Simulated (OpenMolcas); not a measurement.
**PH: single-point calculation (part 1 of 2)**

The run: single-point calculation of PH. Method and program: ACPF/pcseg-0, RHF (OpenMolcas 26.06).

The geometry is that of the parent species in another charge or spin state. The geometry comes from this level: PBE0-D4/def2-TZVP.

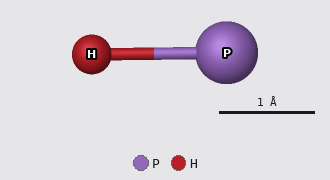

Figure 1. The input geometry (ball-and-stick view, seen on its broad side). Bond lengths as drawn: H–P 1.43 Å.

**Input**
```
&gateway
 baslib
 $CurrDir
 coord
 struct.xyz
 basis
 pcseg-0
 group
 NoSym

&seward

&scf
 thresholds
 1e-10 1e-07 1e-07 1e-05
 prorbitals
 1 1

&motra
 frozen
 5

&guga
 electrons
 6
 spin
 1
 inactive
 3
 active
 0
 ciall
 1

&cpf
 acpf
```

**File struct.xyz**
```
2

P      0.000000     0.000000    -0.014610
H      0.000000     0.000000     1.413680
```

Run on 1 thread of Arm Neoverse V1, 24 GiB of memory available, shared host.

Run as:
```bash
export MOLCAS_MEM=1860
pymolcas test.input > test.log
```

**Log**
```
--- Start Module: gateway ---

                                              &GATEWAY

                       available to each process: 1.9 GB of memory, 1 thread

 Basis Set     1 Label: P.PCSEG-0
 Basis set is read from library:.
 basistype.tbl is not found

 Basis Set     2 Label: H.PCSEG-0
 Basis set is read from library:.
 basistype.tbl is not found

++    Symmetry information:
      ---------------------

                    Character Table for C1

                             E
                    a        1  x, y, xy, Rz, z, xz, Ry, yz, Rx, I
--

++    Basis set information:
      ----------------------

      Basis set label: P.PCSEG-0.........

      Electronic valence basis set:
      ------------------
      Associated Effective Charge  15.000000 au
      Associated Actual Charge     15.000000 au
      Nuclear Model: Point charge

      Shell  nPrim  nBasis  Cartesian Spherical Contaminant
         s       9       4        X
         p       6       3        X

      Basis set label: H.PCSEG-0.........

      Electronic valence basis set:
      ------------------
      Associated Effective Charge   1.000000 au
      Associated Actual Charge      1.000000 au
      Nuclear Model: Point charge

      Shell  nPrim  nBasis  Cartesian Spherical Contaminant
         s       3       2        X
--

++    Molecular structure info:
      -------------------------

                    ************************************************
                    **** Cartesian Coordinates / bohr, angstrom ****
                    ************************************************

     Center  Label                x              y              z                     x              y              z
        1      P1               0.000000       0.000000      -0.027609              0.000000       0.000000      -0.014610
        2      H2               0.000000       0.000000       2.671468              0.000000       0.000000       1.413680
--

            Nuclear Potential Energy              5.55745553 au

--- Stop Module: gateway /rc=_RC_ALL_IS_WELL_ ---

--- Start Module: seward ---

                                              &SEWARD

                       available to each process: 1.9 GB of memory, 1 thread

               SEWARD will generate:
                  Multipole Moment integrals up to order  2
                  Kinetic Energy integrals
                  Nuclear Attraction integrals (point charge)
                  One-Electron Hamiltonian integrals
                  Velocity integrals
                  Orbital angular momentum around (  0.0000   0.0000   0.0574 )
                  Velocity quadrupole around (  0.0000   0.0000   0.0574 )
                  Two-Electron Repulsion integrals

                   Integrals are discarded if absolute value <: 1.00E-14
                   Integral cutoff threshold is set to       <: 1.00E-16

            Nuclear Potential Energy              5.55745553 au

      Basis set specifications :
      Symmetry species         a
      Basis functions           15

--- Stop Module: seward /rc=_RC_ALL_IS_WELL_ ---

--- Start Module: scf ---

                                                &SCF

                       available to each process: 1.9 GB of memory, 1 thread

++    Input section:
      --------------

      Header of the integral files:

      Cartesian coordinates in angstrom:
      -----------------------------------------------------
      No.  Label        X            Y            Z
      -----------------------------------------------------
       1   P1         0.00000000   0.00000000  -0.01461000
       2   H2         0.00000000   0.00000000   1.41368000
      -----------------------------------------------------
      Nuclear repulsion energy =    5.55745553
--

++    Orbital specifications:
      -----------------------

      Symmetry species               1
                                     a
      Frozen orbitals                0
      Occupied orbitals              8
      Secondary orbitals             7
      Deleted orbitals               0
      Total number of orbitals      15
      Number of basis functions     15
--

      Molecular charge                           0.000

++    Optimization specifications:
      ----------------------------

      SCF Algorithm: Conventional
      Minimized density differences are used
      Number of density matrices in core                 5
      Maximum number of NDDO SCF iterations            400
      Maximum number of HF SCF iterations              400
      Threshold for SCF energy change             1.00E-10
      Threshold for density matrix                1.00E-07
      Threshold for Fock matrix                   1.00E-07
      Threshold for linear dependence             1.00E-09
      Threshold at which DIIS is turned on        1.50E-01
      Maximum depth in the DIIS procedure                5
      Maximum depth in the BFGS Hessian update          30
      Threshold at which QNR/C2DIIS is turned on  7.50E-02
      Threshold for Norm(delta) (QNR/C2DIIS)      1.00E-05
      All orbitals punched on: SCFORB
--

      Input vectors read from INPORB
      Orbital file label: *Guess orbitals

++ Convergence information
                                   SCF        iterations: Energy and convergence statistics

Iter     Tot. SCF        One-elec.       Two-elec.     Energy      Max Dij or  Max Fij      DNorm      TNorm      AccCon     Time
         Energy          Energy          Energy        Change      Delta Norm                                                in Sec.
   1  -340.740081569  -482.437620521   136.140083422   0.00E+00    9.22E-02*   1.95E-01*    6.28E+00   6.26E+01   None         0.
   2  -340.768989160  -482.418600771   136.092156081  -2.89E-02*   2.54E-02*   1.23E-02*    7.33E-01   6.26E+01   EDIIS        0.
   3  -340.770172988  -482.443981744   136.116353226  -1.18E-03*   2.55E-03*   4.31E-03*    6.89E-02   6.26E+01   c2DIIS       0.
   4  -340.770275333  -482.442080026   136.114349163  -1.02E-04*   6.05E-04*   3.20E-04*    8.94E-03   6.26E+01   QNRc2DIIS    0.
   5  -340.770276194  -482.442706360   136.114974636  -8.61E-07*   2.93E-04*   1.09E-04*    9.99E-04   6.26E+01   QNRc2DIIS    0.
   6  -340.770276298  -482.442400499   136.114668672  -1.04E-07*   7.26E-06    5.12E-06*    1.96E-04   6.26E+01   QNRc2DIIS    0.
   7  -340.770276298  -482.442484524   136.114752697  -1.46E-10*   1.90E-06    1.22E-06*    1.33E-05   6.26E+01   QNRc2DIIS    0.
   8  -340.770276298  -482.442472287   136.114740459  -7.33E-12    1.75E-07    1.36E-07*    2.21E-04   6.26E+01   QNRc2DIIS    0.
   9  -340.770276298  -482.442472576   136.114740748   5.68E-14*   8.69E-09    5.47E-09     8.77E-03   6.26E+01   QNRc2DIIS    0.
  10  -340.770276298  -482.442472573   136.114740746   1.14E-13*   1.65E-09    9.83E-10     7.28E-04   6.26E+01   QNRc2DIIS    0.
  11  -340.770276298  -482.442472575   136.114740748  -1.14E-13    2.24E-10    1.01E-10     5.68E-03   6.26E+01   QNRc2DIIS    0.

       Convergence after  11 Iterations
--

 *****************************************************************************************************************************
 *                                             SCF/KS-DFT Program, Final results                                             *
 *                                                       Final Results                                                       *
 *****************************************************************************************************************************

::    Total SCF energy                               -340.7702762981
      One-electron energy                            -482.4424725751
      Two-electron energy                             136.1147407476
      Nuclear repulsion energy                          5.5574555295
      Kinetic energy (interpolated)                   341.3274403681
      Virial theorem                                    0.9983676552
      Total spin, S(S+1)                                0.0000000000
      Total spin, S                                     0.0000000000
      Max non-diagonal density matrix element           0.0000000003
      Max non-diagonal Fock matrix element              0.0000000000

      All orbitals with orbital energies smaller than  E(LUMO)+0.5 are printed

++    Molecular orbitals:
      -------------------

      Title: SCF orbitals

      Molecular orbitals for symmetry species 1: a

          Orbital            1         2         3         4         5         6         7         8         9        10
          Energy          -79.9132   -7.4086   -5.4171   -5.4158   -5.4123   -0.7768   -0.4466   -0.3161   -0.0164    0.1917
          Occ. No.          2.0000    2.0000    2.0000    2.0000    2.0000    2.0000    2.0000    2.0000    0.0000    0.0000

          Orbital           11
          Energy            0.4517
          Occ. No.          0.0000

--

++    Molecular charges:
      ------------------

      Mulliken charges per centre and basis function type
      ---------------------------------------------------

                P1      H2
      1s       5.9353  1.0399
      2px      2.7344  0.0000
      2pz      3.0248  0.0000
      2py      3.2656  0.0000
      Total   14.9601  1.0399

      N-E      0.0399 -0.0399

      Total electronic charge=   16.000000

      Total            charge=   -0.000000
--

++    Molecular properties:
      ---------------------

      Charge (e):
                      =   -0.0000
      Dipole Moment (debye):
      Origin of the operator (angstrom)=    0.0000    0.0000    0.0304
                   X= -1.1012E-15               Y=  8.2140E-16               Z=  9.9805E-01           Total=  9.9805E-01
      Quadrupole Moment (debye*angstrom):
      Origin of the operator (angstrom)=    0.0000    0.0000    0.0304
                  XX= -1.3397E+01              XY=  3.2102E+00              XZ=  2.8503E-16              YY= -1.5166E+01
                  YZ= -2.0369E-16              ZZ= -1.4955E+01
      In traceless form (debye*angstrom)
                  XX=  1.6634E+00              XY=  4.8152E+00              XZ=  4.2754E-16              YY= -9.8952E-01
                  YZ= -3.0553E-16              ZZ= -6.7384E-01
--

--- Stop Module: scf /rc=_RC_ALL_IS_WELL_ ---

--- Start Module: motra ---

                                               &MOTRA

                       available to each process: 1.9 GB of memory, 1 thread

      *** WARNING: Default frozen orbitals is overwritten by user input.
      *** Default values:   5

      Header of the integral files:

      Header of MO coefficients source file:
      * SCF orbitals

      Cartesian coordinates in angstrom:
      -----------------------------------------------------
      No.  Label        X            Y            Z
      -----------------------------------------------------
       1   P1         0.00000000   0.00000000  -0.01461000
       2   H2         0.00000000   0.00000000   1.41368000
      -----------------------------------------------------
      Nuclear repulsion energy =    5.55745553

      Orbital specifications:
      -----------------------

      Symmetry species:              1
      Number of basis functions:    15
      Frozen orbitals:               5
      Deleted orbitals:              0
      Number of orbitals used:      10

       SYMMETRY  BASIS FUNCTIONS       ORBITALS      INTEGRALS   CPU(SEC)  I/O(SEC)
        1 1 1 1   15  15  15  15    10  10  10  10        1540       0.00      0.00

       TOTAL CPU TIME(SEC)    0.00TOTAL I/O TIME(SEC)    0.00

--- Stop Module: motra /rc=_RC_ALL_IS_WELL_ ---

--- Start Module: guga ---

                                               &GUGA

                       available to each process: 1.9 GB of memory, 1 thread

      ************************************************************************************************************************
      *                                                        Title:                                                        *
      *                                                 (No title was given)                                                 *
      ************************************************************************************************************************

      ALL SINGLE AND DOUBLE REPLACEMENTS
```

The OpenMolcas run behind this (2 atoms in its input) took 1.7 s on one thread of Arm Neoverse V1. The machine was shared with other jobs.
